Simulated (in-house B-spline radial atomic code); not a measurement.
System: U⁶¹⁺ (Z = 92, 31 electrons), configuration [Ar] 3d10 4s2 4p1 (open shells shared over both j by 2j + 1). The calculation used an in-house B-spline radial code at this level: Dirac-Coulomb PW91, spherical fractional occupations, Fermi nucleus, basis-set limit.

```
Z = 92
electrons = 31.0
configuration = [Ar] 3d10 4s2 4p1
hamiltonian = dirac
method = pw91,pw91
spin_polarised = False
nucleus = fermi
rms_radius = 5.8571
mass_number = 238
atomic_mass = 238.050786936
speed_of_light = 137.035999084
```

Wanted: the electron density ρ(r) on a logarithmic scale.

The density falls from 4.3×10⁶ electrons/bohr³ at the inner end (r = 0.00022 bohr) to 0.001 at r = 0.732 bohr, a common measure of the size of an atom or ion. The steps in the slope mark the shells; the radial density has its minima at 0.018 and 0.078 bohr.

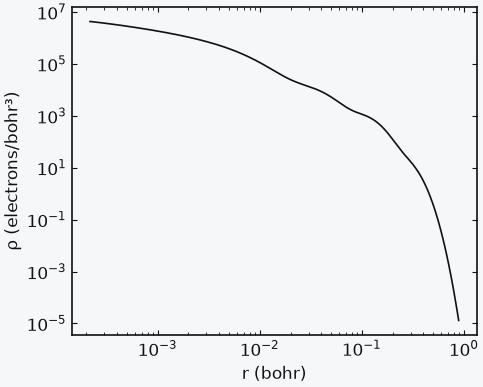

The calculation behind this needed 0.62 s (wall time) on one thread (processor not recorded).
